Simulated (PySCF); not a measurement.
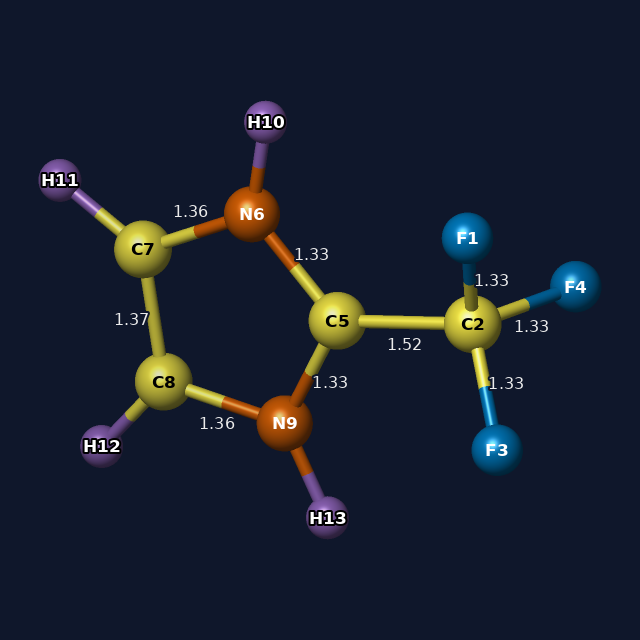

The numbers beside the sticks are distances in Å. Sticks don't show bond order. Charge +1, singlet. Computed geometry: GFN2-xTB optimisation. No frequency run is at hand to confirm it as a minimum.

Question: Assign a bond order to each marked bond.

Answer: F1–C2 single; C2–F3 single; C2–F4 single; C2–C5 single; C5–N6 aromatic; C5–N9 aromatic; N6–C7 aromatic; C7–C8 aromatic; C8–N9 aromatic. This is one Lewis structure.

Question: Give the structure as SMILES.

Answer: FC(F)(F)c1[nH]cc[nH+]1

The PBE0/pcSseg-1 NMR shielding run behind this (13 atoms in its input) took 22 s on one thread (processor not recorded).
